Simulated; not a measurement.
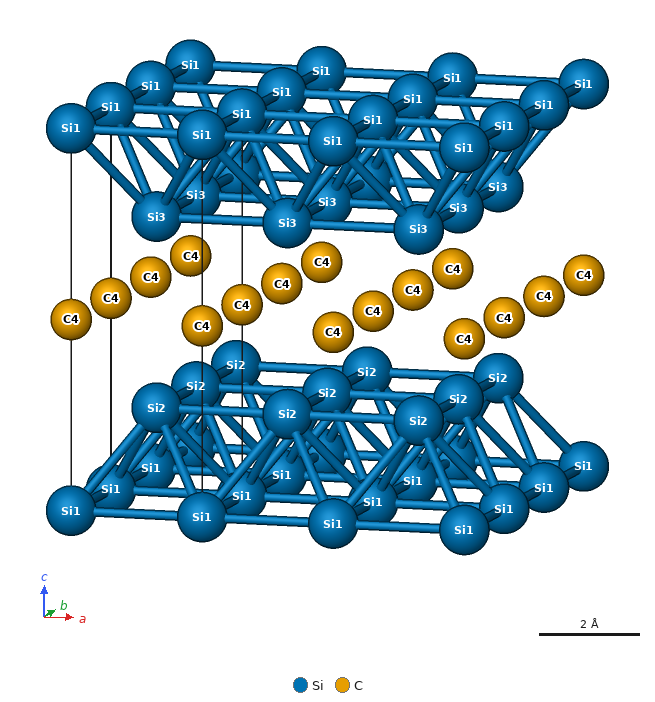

Figure 1. The structure as given in the input (ball-and-stick view of the cell of the calculation, repeated 3 × 3 × 1, seen slightly off an axis; atoms are numbered from 1 in the order of the input).

# What a change does: single-point calculation on Si3C

System: Si3C (P4/mmm, 4 atoms in the cell).
Method of run 1: DFT PBE, scalar-relativistic, plane waves, PAW, spin-polarised.

The structure was made by a generator, so it may or may not be a known phase. Text and figures count atoms from 1; the logs count them from 0 in places.

**The input, run 1**
```yaml
crystal:
  lattice:
    - [2.74343561, 0.0, 0.0]
    - [0.0, 2.74343561, 0.0]
    - [0.0, 0.0, 7.75960769]
  atoms:
    - { symbol: Si, position: [0.0, 0.0, 0.0] }
    - { symbol: Si, position: [0.5, 0.5, 0.25] }
    - { symbol: Si, position: [0.5, 0.5, 0.75] }
    - { symbol: C, position: [0.0, 0.0, 0.5], spin: 1.0 }
basis:
  ecutwfc: 420
kpoints:
  mp_grid: { grid: [6, 6, 2] }
hamiltonian:
  xc: pbe
scf:
  occupations: { method: gaussian, width: 0.1 }
  lower_state_search: "off"
output:
  forces: true
  stress: true
  eigenvalues: true
  populations: true
magnetization:
  spin_polarized: true
```

Command:
```bash
dft run input.yaml --threads 1 --pin off --max-ram 2560MiB --backend cpu --events-out ev --progress --plain --runs-dir out
```

Hardware: 1 thread of Intel Xeon @ 2.70GHz, 189 GiB of memory available, shared host.

**Output, shortened to warnings, some set-up lines, iterations and results (run 1)**
```
WARN: the starting moments were not kept: the SCF closed with an absolute magnetisation of 5.2e-6 μB, where they sum to 1 μB in size (1 site). That is at most 0.1 of that sum. Measured as dr2_m measures the in/out step, that magnetisation stands 4.8e-12 eV from none, at or under the dr2_threshold of 1.0e-7 eV: it is no larger than a step whose dr2_m would equal this threshold. The system may hold …
Basis set: ecut = 420 eV, 1165 PW (Γ), exchange–correlation on 40×40×108 points (8 copies of the dense FFT grid, shifted against one another)
Symmetry: 16 space group operations
k-points: 20 of 72
Initial density: superposition of atomic densities (chi_scale 0.1, normalization cell, long waves kept (reshape's long-wave potential 0.57 eV rms))
[...]
SCF iter   1: F=—  HF=-2152.743130 eV  |F-HF|=—  |Δ(HF+E_count)|=         —  Δρ=3.78e-2 (↑3.78e-2 ↓1.65e-2)  dr2=1.04e1  dr2_m=1.32e-1  M=0.354 μB ∫|m|=0.418 μB  β_m=0.30  …
SCF iter   2: F=—  HF=-2157.229254 eV  |F-HF|=—  |Δ(HF+E_count)|=    4.49e0  Δρ=7.10e-2 (↑7.06e-2 ↓7.10e-2)  dr2=6.88e1  dr2_m=1.23e-2  M=0.715 μB ∫|m|=0.728 μB  β_m=0.30  …
SCF iter   3: F=—  HF=-2151.825987 eV  |F-HF|=—  |Δ(HF+E_count)|=    5.40e0  Δρ=1.64e-2 (↑1.64e-2 ↓7.22e-3)  dr2=3.84e-1  dr2_m=3.96e-2  M=0.362 μB ∫|m|=0.410 μB  β_m=0.30  …
SCF iter   4: F=—  HF=-2151.794115 eV  |F-HF|=—  |Δ(HF+E_count)|=   3.19e-2  Δρ=9.41e-3 (↑9.41e-3 ↓6.77e-3)  dr2=3.95e-2  dr2_m=2.50e-2  M=0.335 μB ∫|m|=0.378 μB  β_m=0.30  …
SCF iter   5: F=—  HF=-2151.799615 eV  |F-HF|=—  |Δ(HF+E_count)|=   5.50e-3  Δρ=6.87e-3 (↑4.85e-3 ↓6.87e-3)  dr2=1.35e-2  dr2_m=1.79e-2  M=0.286 μB ∫|m|=0.332 μB  β_m=0.30  …
[... 11 lines ...]
SCF iter  17: F=-2151.835435 eV  HF=-2151.835435 eV  |F-HF|=6.12e-10  |Δ(HF+E_count)|=   1.33e-6  Δρ=5.08e-6 (↑5.08e-6 ↓4.84e-6)  dr2=2.73e-8  dr2_m=1.15e-8  M=0.000 μB …
SCF iter  18: F=-2151.835435 eV  HF=-2151.835435 eV  |F-HF|=6.23e-11  |Δ(HF+E_count)|=   2.68e-8  Δρ=2.51e-6 (↑2.51e-6 ↓1.05e-6)  dr2=3.08e-9  dr2_m=1.48e-9  M=0.000 μB …
SCF iter  19: F=-2151.835435 eV  HF=-2151.835435 eV  |F-HF|=5.76e-10  |Δ(HF+E_count)|=   3.22e-9  Δρ=7.38e-7 (↑7.38e-7 ↓3.75e-7)  dr2=8.55e-10  dr2_m=1.16e-10  M=-0.000 μB …
SCF iter  20: F=-2151.835435 eV  HF=-2151.835435 eV  |F-HF|=4.09e-12  |Δ(HF+E_count)|=  2.46e-10  Δρ=1.74e-7 (↑1.74e-7 ↓6.09e-8)  dr2=1.14e-11  dr2_m=6.11e-12  M=-0.000 μB …
SCF 1 converged in 20 iterations: F = -2151.835435 eV  dr2 = 1.14e-11
SCF converged after 20 iterations
Magnetization: -0.0000 μB (8.0000 up, 8.0000 down)
Absolute magnetization: 0.0000 μB (∫|ρ↑−ρ↓|, with the PAW one-centre terms)
Spin contamination: 0.0000 ħ² per cell (⟨S²⟩ above its minimum at these occupations)
Per-site moments (μB) at R_I (Å): [(3.180245159490522e-7, 1.1316671888100853), (-1.5821610164254182e-7, 1.1316671888100853), (-1.5821610163579295e-7, 1.1316671888100853), (-4.085342493621525e-7, 1.1316671888100853)]
Free energy (F): -2151.835435 eV
Harris-Foulkes:  -2151.835435 eV  (|F-HF|=4.09e-12)
Internal energy: -2151.826190 eV  (E = F + TS)
E sigma→0 (E₀):  -2151.830812 eV
Entropy (-TS):   -0.009246 eV (-2.311 meV/atom)
Fermi energy:    8.586920 eV
--- Per-component energies (eV) ---
  E_band       = 50.311056
  E_kinetic    = 190.906508
  E_local      = -77.866955  (includes V_loc(G=0)·N_el)
  E_nonlocal   = 104.028795
  E_hartree    = 18.638503
  E_xc         = -210.087752
  E_vxc        = -194.932658  (∫ρ·V_xc dr)
  E_paw        = -1632.919735  (= ΣΔE_a)
  E_vpaw       = -9.101673  (= ΣTr[D̂ρ^β])
  E_aug_tail   = 0.000024  (compensation charges beyond the density's cutoff)
  E_ewald      = -544.525577
  E_smearing   = -0.009246  (= −TS)
  E_closure    = 0.000000  (closes the sum)
  Σ components = -2151.835435   (vs F -2151.835435, Δ=0.00e0)
--- Forces (eV/Å), atoms counted from 1 ---
  atom   1  Si    -0.00000000     0.00000000     0.00000000
  atom   2  Si     0.00000000     0.00000000     1.03738458
  atom   3  Si     0.00000000     0.00000000    -1.03738458
  atom   4  C     -0.00000000    -0.00000000     0.00000000
  max |Σ_I F_I| component: 4.19e-31 eV/Å
--- Stress (GPa, compression-positive) ---
       -6.982189       0.000000       0.000000
        0.000000      -6.982189       0.000000
        0.000000       0.000000     -17.927886
  P = ⅓ Tr σ = -10.6308 GPa (-106.308 kbar)
--- Löwdin populations: 4 sites ---
  site symbol       q [e]    m [muB]
     0     Si      3.9017     0.0000
     1     Si      3.7037    -0.0000
     2     Si      3.7037    -0.0000
     3      C      4.3859    -0.0000
  spilling = 0.019061 (of n_electrons = 16.000000)
```

For run 2 the input was changed thus:
```diff
-    - [2.74343561, 0.0, 0.0]
-    - [0.0, 2.74343561, 0.0]
-    - [0.0, 0.0, 7.75960769]
+    - [2.6511745145, 0.0, 0.0]
+    - [0.0, 2.6511745145, 0.0]
+    - [0.0, 0.0, 7.1068134324]
-    - { symbol: Si, position: [0.5, 0.5, 0.25] }
-    - { symbol: Si, position: [0.5, 0.5, 0.75] }
+    - { symbol: Si, position: [0.5, 0.5, 0.3318094056] }
+    - { symbol: Si, position: [0.5, 0.5, 0.6681905944] }
-  mp_grid: { grid: [6, 6, 2] }
+  mp_grid: { grid: [6, 6, 4] }
```

Predict how the results change.

With the same functional and potentials, run 2 lies 528.8 meV per atom lower (other lines of the input change too). The pressure goes from −10.63 to 0.04 GPa. The largest force goes from 1.037 to 0.004 eV/Å. The volume per atom goes from 14.60 to 12.49 Å³. The SCF takes 18 iterations against 20. The irreducible k-points go from 20 to 30. The plane waves at Γ go from 1165 to 987.

**Output, shortened to warnings, some set-up lines, iterations and results (run 2)**
```
WARN: the starting moments were not kept: the SCF closed with an absolute magnetisation of 8.7e-7 μB, where they sum to 1 μB in size (1 site). That is at most 0.1 of that sum. Measured as dr2_m measures the in/out step, that magnetisation stands 9.2e-14 eV from none, at or under the dr2_threshold of 1.0e-7 eV: it is no larger than a step whose dr2_m would equal this threshold. The system may hold …
Basis set: ecut = 420 eV, 987 PW (Γ), exchange–correlation on 36×36×96 points (8 copies of the dense FFT grid, shifted against one another)
Symmetry: 16 space group operations
k-points: 30 of 144
Initial density: superposition of atomic densities (chi_scale 0.1, normalization cell, long waves kept (reshape's long-wave potential 0.37 eV rms))
[...]
SCF iter   1: F=—  HF=-2154.175254 eV  |F-HF|=—  |Δ(HF+E_count)|=         —  Δρ=3.64e-2 (↑1.72e-2 ↓3.64e-2)  dr2=1.87e0  dr2_m=1.10e-1  M=0.350 μB ∫|m|=0.377 μB  β_m=0.30  …
SCF iter   2: F=—  HF=-2153.962091 eV  |F-HF|=—  |Δ(HF+E_count)|=   2.13e-1  Δρ=2.37e-2 (↑1.19e-2 ↓2.37e-2)  dr2=5.40e-1  dr2_m=8.20e-2  M=0.283 μB ∫|m|=0.300 μB  β_m=0.30  …
SCF iter   3: F=—  HF=-2153.877412 eV  |F-HF|=—  |Δ(HF+E_count)|=   8.47e-2  Δρ=1.25e-2 (↑1.23e-2 ↓1.25e-2)  dr2=4.69e-2  dr2_m=5.99e-2  M=0.218 μB ∫|m|=0.237 μB  β_m=0.30  …
SCF iter   4: F=—  HF=-2153.905110 eV  |F-HF|=—  |Δ(HF+E_count)|=   2.77e-2  Δρ=1.41e-2 (↑1.41e-2 ↓7.98e-3)  dr2=8.82e-2  dr2_m=5.33e-2  M=0.143 μB ∫|m|=0.165 μB  β_m=0.30  …
SCF iter   5: F=—  HF=-2153.915914 eV  |F-HF|=—  |Δ(HF+E_count)|=   1.08e-2  Δρ=9.31e-3 (↑9.31e-3 ↓7.62e-3)  dr2=3.03e-3  dr2_m=3.23e-2  M=0.104 μB ∫|m|=0.142 μB  β_m=0.30  …
[... 9 lines ...]
SCF iter  15: F=-2153.950742 eV  HF=-2153.950742 eV  |F-HF|=1.03e-8  |Δ(HF+E_count)|=   3.56e-7  Δρ=5.34e-6 (↑5.34e-6 ↓4.96e-6)  dr2=1.85e-8  dr2_m=1.06e-8  M=0.000 μB …
SCF iter  16: F=-2153.950742 eV  HF=-2153.950742 eV  |F-HF|=1.06e-9  |Δ(HF+E_count)|=   3.55e-8  Δρ=1.09e-6 (↑1.09e-6 ↓9.50e-7)  dr2=1.41e-10  dr2_m=4.50e-10  M=0.000 μB …
SCF iter  17: F=-2153.950742 eV  HF=-2153.950742 eV  |F-HF|=7.37e-11  |Δ(HF+E_count)|=   1.71e-9  Δρ=2.65e-7 (↑2.54e-7 ↓2.65e-7)  dr2=1.74e-12  dr2_m=3.04e-11  M=0.000 μB …
SCF iter  18: F=-2153.950742 eV  HF=-2153.950742 eV  |F-HF|=4.55e-13  |Δ(HF+E_count)|=  1.08e-10  Δρ=3.21e-8 (↑2.80e-8 ↓3.21e-8)  dr2=3.70e-14  dr2_m=4.08e-13  M=0.000 μB …
SCF 1 converged in 18 iterations: F = -2153.950742 eV  dr2 = 3.70e-14
SCF converged after 18 iterations
Magnetization: 0.0000 μB (8.0000 up, 8.0000 down)
Absolute magnetization: 0.0000 μB (∫|ρ↑−ρ↓|, with the PAW one-centre terms)
Spin contamination: 0.0000 ħ² per cell (⟨S²⟩ above its minimum at these occupations)
Per-site moments (μB) at R_I (Å): [(1.495052063692357e-7, 1.09360948723125), (-6.217271641003961e-8, 0.9171149961375377), (-6.217271640917935e-8, 0.9171149961375377), (5.0789801302813855e-8, 0.9171149961375377)]
Free energy (F): -2153.950742 eV
Harris-Foulkes:  -2153.950742 eV  (|F-HF|=4.55e-13)
Internal energy: -2153.944092 eV  (E = F + TS)
E sigma→0 (E₀):  -2153.947417 eV
Entropy (-TS):   -0.006650 eV (-1.662 meV/atom)
Fermi energy:    10.715226 eV
--- Per-component energies (eV) ---
  E_band       = 72.243573
  E_kinetic    = 209.766219
  E_local      = -185.150244  (includes V_loc(G=0)·N_el)
  E_nonlocal   = 102.956385
  E_hartree    = 79.297036
  E_xc         = -215.943686
  E_vxc        = -202.911858  (∫ρ·V_xc dr)
  E_paw        = -1634.564860  (= ΣΔE_a)
  E_vpaw       = -11.011029  (= ΣTr[D̂ρ^β])
  E_aug_tail   = 0.000027  (compensation charges beyond the density's cutoff)
  E_ewald      = -510.304969
  E_smearing   = -0.006650  (= −TS)
  E_closure    = 0.000000  (closes the sum)
  Σ components = -2153.950742   (vs F -2153.950742, Δ=0.00e0)
--- Forces (eV/Å), atoms counted from 1 ---
  atom   1  Si     0.00000000     0.00000000     0.00000000
  atom   2  Si     0.00000000     0.00000000     0.00405272
  atom   3  Si     0.00000000     0.00000000    -0.00405272
  atom   4  C     -0.00000000    -0.00000000     0.00000000
  max |Σ_I F_I| component: 6.94e-18 eV/Å
--- Stress (GPa, compression-positive) ---
        0.058131       0.000000       0.000000
        0.000000       0.058131       0.000000
        0.000000       0.000000      -0.010415
  P = ⅓ Tr σ = 0.0353 GPa (0.353 kbar)
--- Löwdin populations: 4 sites ---
  site symbol       q [e]    m [muB]
     0     Si      3.9364     0.0000
     1     Si      3.5300    -0.0000
     2     Si      3.5300    -0.0000
     3      C      4.6903     0.0000
  spilling = 0.019588 (of n_electrons = 16.000000)
```

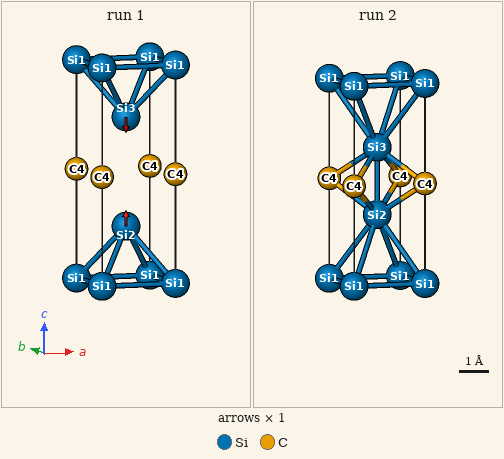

Figure 2. The two input geometries at one scale (ball-and-stick view of the cell of the calculation, seen slightly off an axis). The red arrows on the first give the shifts of the atoms relative to the cell, at true length. The largest moves relative to the cell, 0.58 Å, are those of Si2 and Si3. C stays in place. The volume changes by −14.5 %, with a = b 2.743 → 2.651 Å (−3.4 %), c 7.760 → 7.107 Å (−8.4 %). Among the contacts that change: Si2–Si3 3.880 → 2.391 Å, Si2–C4 2.743 → 2.223 Å, Si1–Si2 2.743 → 3.012 Å, Si1–Si1 2.743 → 2.651 Å.

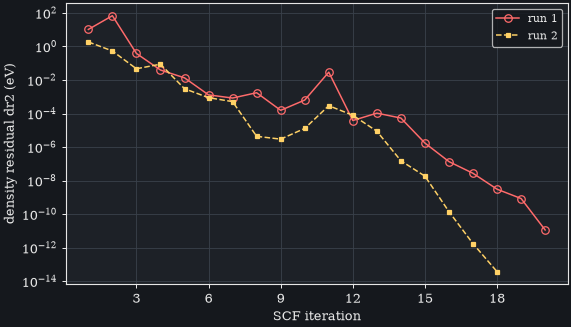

Figure 3. Convergence of the two runs: density residual dr2 against the SCF iteration. Run 1 takes 20 iterations in all, and run 2 takes 18.

**The two runs side by side**

| quantity | run 1 | run 2 |
| --- | --- | --- |
| outcome | converged | converged |
| free energy per atom (eV) | −537.9589 | −538.4877 |
| energy per atom, smearing taken to zero (eV) | −537.9577 | −538.4869 |
| gap on the mesh (eV) | 0.00 | 0.00 |
| net moment of the cell (μB) | 0.00 | 0.00 |
| absolute moment of the cell (μB) | 0.00 | 0.00 |
| pressure (GPa) | −10.63 | 0.04 |
| volume per atom (Å³) | 14.60 | 12.49 |
| largest force (eV/Å) | 1.037 | 0.004 |
| SCF iterations | 20 | 18 |
| irreducible k-points | 20 | 30 |
| plane waves at Γ | 1165 | 987 |
| wall time (shared host) | 5.5 s | 5.5 s |

For both runs: Warnings: some starting moments were not kept.
